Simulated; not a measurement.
# TiH3Cl2O2F: molecular dynamics (part 1 of 4)

System: TiH3Cl2O2F.
Method: RKS PBE-D4/def2-SVP.

It belongs to a series of runs on one base structure; here: dynamics from the highest image of the converged band. Figures and captions count atoms from 1; the log counts them from 0 in places.

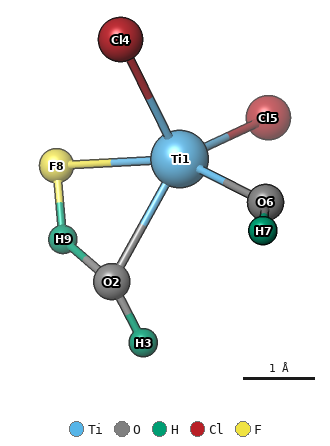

*The starting structure (ball-and-stick view, seen at a tilt; atoms are numbered from 1 in the order of the input). Sticks mark near contacts.*

Bond lengths as drawn: Cl–Ti 2.20 Å, F–H 1.12 Å, F–Ti 2.12 Å, H–O 0.97 to 1.25 Å and O–Ti 1.77 to 1.98 Å.

### Input
```yaml
crystal:
  periodic: [false, false, false]
  atoms:
    - { symbol: Ti, position_ang: [0.069311, 0.211168, 0.009162] }
    - { symbol: O, position_ang: [-0.072997, 0.035017, 1.975791] }
    - { symbol: H, position_ang: [-0.912653, -0.124969, 2.441897] }
    - { symbol: Cl, position_ang: [1.932657, -0.447395, -0.966834] }
    - { symbol: Cl, position_ang: [-1.05644, 1.736418, -1.104677] }
    - { symbol: O, position_ang: [-0.956117, -1.213309, -0.21625] }
    - { symbol: H, position_ang: [-0.917015, -2.135478, 0.095228] }
    - { symbol: F, position_ang: [1.120079, 1.683341, 1.115803] }
    - { symbol: H, position_ang: [0.588273, 1.097507, 1.909381] }
basis:
  gaussian: { orbitals: def2-SVP }
hamiltonian:
  xc: pbe
  dispersion: d4
md:
  timestep: 0.5
  n_steps: 200
  ensemble: nve
  temperature: 100.0
  initial_velocities: maxwell_boltzmann
  seed: 9971
```

Run on 4 threads of Intel Xeon @ 2.50GHz (Skylake/Cascade Lake), 12 GiB of memory available, shared host.

Run as:
```bash
dft run input.yaml --threads 4 --pin off --max-ram 5120MiB --backend cpu --events-out ev --progress --plain --runs-dir out
```

### The program's output
```
Engine: dft, x86_64-unknown-linux-gnu
Functional definition: PBE
  parameter kappa = 0.804
  parameter beta = 0.06672455060314922
  exchange = pbe_x(kappa = kappa, mu = beta*pi^2/3)
  correlation = pbe_c(beta = beta)
1378 factors; their error is unknown
mean field evaluation 1: about -54976.4995 eV, gradient 8.2e1 eV
mean field evaluation 2: about -54544.6901 eV, gradient 4.4e2 eV
mean field evaluation 4: about -54940.6097 eV, gradient 1.7e2 eV
mean field evaluation 8: about -54988.4493 eV, gradient 3.6e-2 eV
mean field -54988.39243952 eV, -2020.7861496813 hartree, gradient 2.1e-5 eV, S^2 0.000000; 0 other end points of the search recorded, 0 dependent functions left out
the calculation of the forces begins
reference -54988.39254753 eV, -2020.7861536507 hartree; 42, 42 occupied and 82, 82 virtual orbitals, 1378 factors
md step     0: t =     0.00 fs  T =   100.0 K  F+E_penalty+E_count = -54988.64284484 eV  E_kin = 0.090482 eV  conserved = -54988.55236285 eV  (54 SCF iters)
these checks for a lower state are left out or cut short: starts, cluster_reference, orbital_swaps, neighbouring_geometries, increment
1378 factors; their error is unknown
mean field evaluation 16: about -54988.3898 eV, gradient 1.0e-1 eV
mean field -54988.38983401 eV, -2020.7860539306 hartree, gradient 2.7e-5 eV, S^2 0.000000; 0 other end points of the search recorded, 0 dependent functions left out
the calculation of the forces begins
reference -54988.38994206 eV, -2020.7860579015 hartree; 42, 42 occupied and 82, 82 virtual orbitals, 1378 factors
md step     1: t =     0.50 fs  T =    98.0 K  F+E_penalty+E_count = -54988.64098043 eV  E_kin = 0.088660 eV  conserved = -54988.55232020 eV  (34 SCF iters)
[... from here on the SCF iterations and repeated set-up lines of each step are left out, up to the last step ...]
md step     2: t =     1.00 fs  T =    92.8 K  F+E_penalty+E_count = -54988.63614988 eV  E_kin = 0.083971 eV  conserved = -54988.55217839 eV  (35 SCF iters)
md step     3: t =     1.50 fs  T =    86.8 K  F+E_penalty+E_count = -54988.63058526 eV  E_kin = 0.078578 eV  conserved = -54988.55200722 eV  (35 SCF iters)
md step     4: t =     2.00 fs  T =    82.9 K  F+E_penalty+E_count = -54988.62693508 eV  E_kin = 0.075030 eV  conserved = -54988.55190540 eV  (35 SCF iters)
md step     5: t =     2.50 fs  T =    82.7 K  F+E_penalty+E_count = -54988.62675859 eV  E_kin = 0.074822 eV  conserved = -54988.55193639 eV  (35 SCF iters)
md step     6: t =     3.00 fs  T =    85.7 K  F+E_penalty+E_count = -54988.62958369 eV  E_kin = 0.077506 eV  conserved = -54988.55207797 eV  (34 SCF iters)
md step     7: t =     3.50 fs  T =    89.5 K  F+E_penalty+E_count = -54988.63323696 eV  E_kin = 0.080996 eV  conserved = -54988.55224049 eV  (34 SCF iters)
md step     8: t =     4.00 fs  T =    91.6 K  F+E_penalty+E_count = -54988.63518939 eV  E_kin = 0.082856 eV  conserved = -54988.55233302 eV  (33 SCF iters)
md step     9: t =     4.50 fs  T =    90.2 K  F+E_penalty+E_count = -54988.63395446 eV  E_kin = 0.081638 eV  conserved = -54988.55231633 eV  (34 SCF iters)
md step    10: t =     5.00 fs  T =    85.7 K  F+E_penalty+E_count = -54988.62972087 eV  E_kin = 0.077509 eV  conserved = -54988.55221190 eV  (35 SCF iters)
md step    11: t =     5.50 fs  T =    79.6 K  F+E_penalty+E_count = -54988.62406107 eV  E_kin = 0.071986 eV  conserved = -54988.55207486 eV  (35 SCF iters)
md step    12: t =     6.00 fs  T =    74.2 K  F+E_penalty+E_count = -54988.61908941 eV  E_kin = 0.067126 eV  conserved = -54988.55196359 eV  (35 SCF iters)
md step    13: t =     6.50 fs  T =    71.4 K  F+E_penalty+E_count = -54988.61654627 eV  E_kin = 0.064628 eV  conserved = -54988.55191854 eV  (35 SCF iters)
md step    14: t =     7.00 fs  T =    72.0 K  F+E_penalty+E_count = -54988.61714257 eV  E_kin = 0.065188 eV  conserved = -54988.55195477 eV  (34 SCF iters)
md step    15: t =     7.50 fs  T =    75.4 K  F+E_penalty+E_count = -54988.62031322 eV  E_kin = 0.068253 eV  conserved = -54988.55205989 eV  (34 SCF iters)
md step    16: t =     8.00 fs  T =    79.8 K  F+E_penalty+E_count = -54988.62441949 eV  E_kin = 0.072224 eV  conserved = -54988.55219562 eV  (34 SCF iters)
md step    17: t =     8.50 fs  T =    83.0 K  F+E_penalty+E_count = -54988.62736808 eV  E_kin = 0.075063 eV  conserved = -54988.55230502 eV  (33 SCF iters)
md step    18: t =     9.00 fs  T =    83.1 K  F+E_penalty+E_count = -54988.62751266 eV  E_kin = 0.075182 eV  conserved = -54988.55233073 eV  (34 SCF iters)
md step    19: t =     9.50 fs  T =    79.9 K  F+E_penalty+E_count = -54988.62453154 eV  E_kin = 0.072286 eV  conserved = -54988.55224555 eV  (34 SCF iters)
md step    20: t =    10.00 fs  T =    74.9 K  F+E_penalty+E_count = -54988.61980946 eV  E_kin = 0.067729 eV  conserved = -54988.55208084 eV  (33 SCF iters)
md step    21: t =    10.50 fs  T =    70.7 K  F+E_penalty+E_count = -54988.61591436 eV  E_kin = 0.063989 eV  conserved = -54988.55192549 eV  (33 SCF iters)
md step    22: t =    11.00 fs  T =    70.0 K  F+E_penalty+E_count = -54988.61523422 eV  E_kin = 0.063359 eV  conserved = -54988.55187503 eV  (35 SCF iters)
md step    23: t =    11.50 fs  T =    73.6 K  F+E_penalty+E_count = -54988.61853919 eV  E_kin = 0.066576 eV  conserved = -54988.55196328 eV  (34 SCF iters)
md step    24: t =    12.00 fs  T =    80.0 K  F+E_penalty+E_count = -54988.62447866 eV  E_kin = 0.072343 eV  conserved = -54988.55213529 eV  (35 SCF iters)
md step    25: t =    12.50 fs  T =    86.3 K  F+E_penalty+E_count = -54988.63040066 eV  E_kin = 0.078111 eV  conserved = -54988.55228990 eV  (35 SCF iters)
md step    26: t =    13.00 fs  T =    90.1 K  F+E_penalty+E_count = -54988.63387956 eV  E_kin = 0.081530 eV  conserved = -54988.55234962 eV  (35 SCF iters)
md step    27: t =    13.50 fs  T =    90.2 K  F+E_penalty+E_count = -54988.63391953 eV  E_kin = 0.081620 eV  conserved = -54988.55229928 eV  (35 SCF iters)
md step    28: t =    14.00 fs  T =    87.4 K  F+E_penalty+E_count = -54988.63123024 eV  E_kin = 0.079053 eV  conserved = -54988.55217738 eV  (34 SCF iters)
md step    29: t =    14.50 fs  T =    83.6 K  F+E_penalty+E_count = -54988.62766494 eV  E_kin = 0.075621 eV  conserved = -54988.55204424 eV  (35 SCF iters)
md step    30: t =    15.00 fs  T =    81.0 K  F+E_penalty+E_count = -54988.62528730 eV  E_kin = 0.073334 eV  conserved = -54988.55195370 eV  (24 SCF iters)
md step    31: t =    15.50 fs  T =    81.3 K  F+E_penalty+E_count = -54988.62551415 eV  E_kin = 0.073576 eV  conserved = -54988.55193803 eV  (34 SCF iters)
md step    32: t =    16.00 fs  T =    84.6 K  F+E_penalty+E_count = -54988.62859399 eV  E_kin = 0.076592 eV  conserved = -54988.55200184 eV  (35 SCF iters)
md step    33: t =    16.50 fs  T =    90.0 K  F+E_penalty+E_count = -54988.63352640 eV  E_kin = 0.081404 eV  conserved = -54988.55212283 eV  (35 SCF iters)
md step    34: t =    17.00 fs  T =    95.2 K  F+E_penalty+E_count = -54988.63842927 eV  E_kin = 0.086175 eV  conserved = -54988.55225408 eV  (34 SCF iters)
md step    35: t =    17.50 fs  T =    98.3 K  F+E_penalty+E_count = -54988.64129246 eV  E_kin = 0.088957 eV  conserved = -54988.55233511 eV  (34 SCF iters)
md step    36: t =    18.00 fs  T =    97.9 K  F+E_penalty+E_count = -54988.64092084 eV  E_kin = 0.088604 eV  conserved = -54988.55231643 eV  (34 SCF iters)
md step    37: t =    18.50 fs  T =    94.5 K  F+E_penalty+E_count = -54988.63767846 eV  E_kin = 0.085487 eV  conserved = -54988.55219174 eV  (34 SCF iters)
md step    38: t =    19.00 fs  T =    90.1 K  F+E_penalty+E_count = -54988.63354294 eV  E_kin = 0.081525 eV  conserved = -54988.55201843 eV  (34 SCF iters)
md step    39: t =    19.50 fs  T =    87.6 K  F+E_penalty+E_count = -54988.63119659 eV  E_kin = 0.079300 eV  conserved = -54988.55189634 eV  (34 SCF iters)
md step    40: t =    20.00 fs  T =    89.1 K  F+E_penalty+E_count = -54988.63250877 eV  E_kin = 0.080605 eV  conserved = -54988.55190354 eV  (33 SCF iters)
md step    41: t =    20.50 fs  T =    94.3 K  F+E_penalty+E_count = -54988.63737040 eV  E_kin = 0.085334 eV  conserved = -54988.55203659 eV  (35 SCF iters)
md step    42: t =    21.00 fs  T =   101.2 K  F+E_penalty+E_count = -54988.64374474 eV  E_kin = 0.091531 eV  conserved = -54988.55221328 eV  (34 SCF iters)
md step    43: t =    21.50 fs  T =   106.7 K  F+E_penalty+E_count = -54988.64889917 eV  E_kin = 0.096565 eV  conserved = -54988.55233400 eV  (34 SCF iters)
md step    44: t =    22.00 fs  T =   108.9 K  F+E_penalty+E_count = -54988.65092109 eV  E_kin = 0.098576 eV  conserved = -54988.55234506 eV  (34 SCF iters)
md step    45: t =    22.50 fs  T =   107.6 K  F+E_penalty+E_count = -54988.64957388 eV  E_kin = 0.097317 eV  conserved = -54988.55225642 eV  (24 SCF iters)
md step    46: t =    23.00 fs  T =   104.0 K  F+E_penalty+E_count = -54988.64618504 eV  E_kin = 0.094065 eV  conserved = -54988.55211973 eV  (34 SCF iters)
md step    47: t =    23.50 fs  T =   100.4 K  F+E_penalty+E_count = -54988.64286674 eV  E_kin = 0.090871 eV  conserved = -54988.55199553 eV  (34 SCF iters)
md step    48: t =    24.00 fs  T =    99.1 K  F+E_penalty+E_count = -54988.64156593 eV  E_kin = 0.089636 eV  conserved = -54988.55192999 eV  (34 SCF iters)
md step    49: t =    24.50 fs  T =   101.0 K  F+E_penalty+E_count = -54988.64331989 eV  E_kin = 0.091375 eV  conserved = -54988.55194484 eV  (33 SCF iters)
md step    50: t =    25.00 fs  T =   106.0 K  F+E_penalty+E_count = -54988.64790157 eV  E_kin = 0.095867 eV  conserved = -54988.55203438 eV  (34 SCF iters)
md step    51: t =    25.50 fs  T =   112.4 K  F+E_penalty+E_count = -54988.65391241 eV  E_kin = 0.101746 eV  conserved = -54988.55216632 eV  (34 SCF iters)
md step    52: t =    26.00 fs  T =   118.3 K  F+E_penalty+E_count = -54988.65930737 eV  E_kin = 0.107020 eV  conserved = -54988.55228712 eV  (34 SCF iters)
md step    53: t =    26.50 fs  T =   121.5 K  F+E_penalty+E_count = -54988.66224751 eV  E_kin = 0.109910 eV  conserved = -54988.55233767 eV  (34 SCF iters)
md step    54: t =    27.00 fs  T =   121.3 K  F+E_penalty+E_count = -54988.66201349 eV  E_kin = 0.109732 eV  conserved = -54988.55228174 eV  (34 SCF iters)
md step    55: t =    27.50 fs  T =   118.7 K  F+E_penalty+E_count = -54988.65953076 eV  E_kin = 0.107393 eV  conserved = -54988.55213749 eV  (34 SCF iters)
md step    56: t =    28.00 fs  T =   116.1 K  F+E_penalty+E_count = -54988.65705135 eV  E_kin = 0.105068 eV  conserved = -54988.55198345 eV  (34 SCF iters)
md step    57: t =    28.50 fs  T =   116.1 K  F+E_penalty+E_count = -54988.65693951 eV  E_kin = 0.105022 eV  conserved = -54988.55191706 eV  (34 SCF iters)
md step    58: t =    29.00 fs  T =   119.6 K  F+E_penalty+E_count = -54988.66020544 eV  E_kin = 0.108221 eV  conserved = -54988.55198491 eV  (34 SCF iters)
md step    59: t =    29.50 fs  T =   125.6 K  F+E_penalty+E_count = -54988.66581396 eV  E_kin = 0.113669 eV  conserved = -54988.55214490 eV  (34 SCF iters)
md step    60: t =    30.00 fs  T =   131.5 K  F+E_penalty+E_count = -54988.67131209 eV  E_kin = 0.119013 eV  conserved = -54988.55229879 eV  (24 SCF iters)
md step    61: t =    30.50 fs  T =   134.8 K  F+E_penalty+E_count = -54988.67430678 eV  E_kin = 0.121944 eV  conserved = -54988.55236229 eV  (34 SCF iters)
md step    62: t =    31.00 fs  T =   134.2 K  F+E_penalty+E_count = -54988.67376002 eV  E_kin = 0.121448 eV  conserved = -54988.55231249 eV  (33 SCF iters)
md step    63: t =    31.50 fs  T =   130.6 K  F+E_penalty+E_count = -54988.67038318 eV  E_kin = 0.118199 eV  conserved = -54988.55218437 eV  (34 SCF iters)
md step    64: t =    32.00 fs  T =   126.1 K  F+E_penalty+E_count = -54988.66613049 eV  E_kin = 0.114090 eV  conserved = -54988.55204013 eV  (34 SCF iters)
md step    65: t =    32.50 fs  T =   123.0 K  F+E_penalty+E_count = -54988.66324065 eV  E_kin = 0.111302 eV  conserved = -54988.55193826 eV  (34 SCF iters)
md step    66: t =    33.00 fs  T =   123.1 K  F+E_penalty+E_count = -54988.66330961 eV  E_kin = 0.111394 eV  conserved = -54988.55191582 eV  (33 SCF iters)
md step    67: t =    33.50 fs  T =   126.8 K  F+E_penalty+E_count = -54988.66669514 eV  E_kin = 0.114715 eV  conserved = -54988.55198033 eV  (34 SCF iters)
md step    68: t =    34.00 fs  T =   132.9 K  F+E_penalty+E_count = -54988.67238404 eV  E_kin = 0.120273 eV  conserved = -54988.55211115 eV  (33 SCF iters)
md step    69: t =    34.50 fs  T =   139.3 K  F+E_penalty+E_count = -54988.67833488 eV  E_kin = 0.126075 eV  conserved = -54988.55226035 eV  (33 SCF iters)
md step    70: t =    35.00 fs  T =   143.5 K  F+E_penalty+E_count = -54988.68224497 eV  E_kin = 0.129881 eV  conserved = -54988.55236428 eV  (32 SCF iters)
md step    71: t =    35.50 fs  T =   143.9 K  F+E_penalty+E_count = -54988.68255211 eV  E_kin = 0.130186 eV  conserved = -54988.55236635 eV  (32 SCF iters)
md step    72: t =    36.00 fs  T =   140.4 K  F+E_penalty+E_count = -54988.67929607 eV  E_kin = 0.127046 eV  conserved = -54988.55225006 eV  (33 SCF iters)
md step    73: t =    36.50 fs  T =   135.1 K  F+E_penalty+E_count = -54988.67432899 eV  E_kin = 0.122265 eV  conserved = -54988.55206446 eV  (33 SCF iters)
md step    74: t =    37.00 fs  T =   131.1 K  F+E_penalty+E_count = -54988.67052488 eV  E_kin = 0.118614 eV  conserved = -54988.55191130 eV  (33 SCF iters)
md step    75: t =    37.50 fs  T =   130.8 K  F+E_penalty+E_count = -54988.67022964 eV  E_kin = 0.118347 eV  conserved = -54988.55188297 eV  (24 SCF iters)
md step    76: t =    38.00 fs  T =   134.7 K  F+E_penalty+E_count = -54988.67387731 eV  E_kin = 0.121882 eV  conserved = -54988.55199554 eV  (33 SCF iters)
md step    77: t =    38.50 fs  T =   141.0 K  F+E_penalty+E_count = -54988.67975045 eV  E_kin = 0.127573 eV  conserved = -54988.55217732 eV  (33 SCF iters)
md step    78: t =    39.00 fs  T =   146.7 K  F+E_penalty+E_count = -54988.68505048 eV  E_kin = 0.132727 eV  conserved = -54988.55232393 eV  (32 SCF iters)
md step    79: t =    39.50 fs  T =   149.3 K  F+E_penalty+E_count = -54988.68747945 eV  E_kin = 0.135113 eV  conserved = -54988.55236660 eV  (33 SCF iters)
md step    80: t =    40.00 fs  T =   148.1 K  F+E_penalty+E_count = -54988.68631812 eV  E_kin = 0.134017 eV  conserved = -54988.55230075 eV  (32 SCF iters)
md step    81: t =    40.50 fs  T =   144.1 K  F+E_penalty+E_count = -54988.68253839 eV  E_kin = 0.130368 eV  conserved = -54988.55217041 eV  (32 SCF iters)
md step    82: t =    41.00 fs  T =   139.4 K  F+E_penalty+E_count = -54988.67814706 eV  E_kin = 0.126111 eV  conserved = -54988.55203633 eV  (33 SCF iters)
md step    83: t =    41.50 fs  T =   136.3 K  F+E_penalty+E_count = -54988.67523871 eV  E_kin = 0.123289 eV  conserved = -54988.55195011 eV  (33 SCF iters)
md step    84: t =    42.00 fs  T =   136.2 K  F+E_penalty+E_count = -54988.67516909 eV  E_kin = 0.123228 eV  conserved = -54988.55194114 eV  (32 SCF iters)
md step    85: t =    42.50 fs  T =   139.3 K  F+E_penalty+E_count = -54988.67807896 eV  E_kin = 0.126067 eV  conserved = -54988.55201147 eV  (33 SCF iters)
md step    86: t =    43.00 fs  T =   144.5 K  F+E_penalty+E_count = -54988.68286163 eV  E_kin = 0.130726 eV  conserved = -54988.55213529 eV  (32 SCF iters)
md step    87: t =    43.50 fs  T =   149.6 K  F+E_penalty+E_count = -54988.68758395 eV  E_kin = 0.135321 eV  conserved = -54988.55226285 eV  (32 SCF iters)
md step    88: t =    44.00 fs  T =   152.5 K  F+E_penalty+E_count = -54988.69028101 eV  E_kin = 0.137947 eV  conserved = -54988.55233401 eV  (33 SCF iters)
md step    89: t =    44.50 fs  T =   152.1 K  F+E_penalty+E_count = -54988.68989106 eV  E_kin = 0.137586 eV  conserved = -54988.55230481 eV  (33 SCF iters)
md step    90: t =    45.00 fs  T =   148.9 K  F+E_penalty+E_count = -54988.68690755 eV  E_kin = 0.134727 eV  conserved = -54988.55218018 eV  (24 SCF iters)
md step    91: t =    45.50 fs  T =   145.1 K  F+E_penalty+E_count = -54988.68327071 eV  E_kin = 0.131245 eV  conserved = -54988.55202586 eV  (32 SCF iters)
md step    92: t =    46.00 fs  T =   143.0 K  F+E_penalty+E_count = -54988.68134559 eV  E_kin = 0.129409 eV  conserved = -54988.55193692 eV  (32 SCF iters)
md step    93: t =    46.50 fs  T =   144.2 K  F+E_penalty+E_count = -54988.68249036 eV  E_kin = 0.130519 eV  conserved = -54988.55197125 eV  (33 SCF iters)
md step    94: t =    47.00 fs  T =   148.2 K  F+E_penalty+E_count = -54988.68619507 eV  E_kin = 0.134091 eV  conserved = -54988.55210405 eV  (33 SCF iters)
md step    95: t =    47.50 fs  T =   152.7 K  F+E_penalty+E_count = -54988.69044709 eV  E_kin = 0.138199 eV  conserved = -54988.55224858 eV  (33 SCF iters)
md step    96: t =    48.00 fs  T =   155.5 K  F+E_penalty+E_count = -54988.69302533 eV  E_kin = 0.140703 eV  conserved = -54988.55232206 eV  (33 SCF iters)
md step    97: t =    48.50 fs  T =   155.2 K  F+E_penalty+E_count = -54988.69276436 eV  E_kin = 0.140469 eV  conserved = -54988.55229544 eV  (32 SCF iters)
md step    98: t =    49.00 fs  T =   152.3 K  F+E_penalty+E_count = -54988.69003231 eV  E_kin = 0.137837 eV  conserved = -54988.55219575 eV  (33 SCF iters)
md step    99: t =    49.50 fs  T =   148.4 K  F+E_penalty+E_count = -54988.68635081 eV  E_kin = 0.134274 eV  conserved = -54988.55207673 eV  (33 SCF iters)
md step   100: t =    50.00 fs  T =   145.4 K  F+E_penalty+E_count = -54988.68357319 eV  E_kin = 0.131584 eV  conserved = -54988.55198892 eV  (32 SCF iters)
md step   101: t =    50.50 fs  T =   144.9 K  F+E_penalty+E_count = -54988.68308313 eV  E_kin = 0.131120 eV  conserved = -54988.55196330 eV  (32 SCF iters)
md step   102: t =    51.00 fs  T =   147.3 K  F+E_penalty+E_count = -54988.68528516 eV  E_kin = 0.133277 eV  conserved = -54988.55200776 eV  (33 SCF iters)
md step   103: t =    51.50 fs  T =   151.8 K  F+E_penalty+E_count = -54988.68947114 eV  E_kin = 0.137364 eV  conserved = -54988.55210757 eV  (33 SCF iters)
md step   104: t =    52.00 fs  T =   156.8 K  F+E_penalty+E_count = -54988.69406265 eV  E_kin = 0.141836 eV  conserved = -54988.55222686 eV  (33 SCF iters)
md step   105: t =    52.50 fs  T =   160.1 K  F+E_penalty+E_count = -54988.69719283 eV  E_kin = 0.144878 eV  conserved = -54988.55231482 eV  (24 SCF iters)
md step   106: t =    53.00 fs  T =   160.5 K  F+E_penalty+E_count = -54988.69751225 eV  E_kin = 0.145190 eV  conserved = -54988.55232216 eV  (33 SCF iters)
md step   107: t =    53.50 fs  T =   157.7 K  F+E_penalty+E_count = -54988.69494353 eV  E_kin = 0.142715 eV  conserved = -54988.55222884 eV  (33 SCF iters)
```

The PBE-D4/def2-SVP dynamics run behind this (9 atoms in its input) took 5.5 min on 4 threads of Intel Xeon Platinum 8259CL (Skylake/Cascade Lake). The machine was shared with other jobs. The program was a development build.
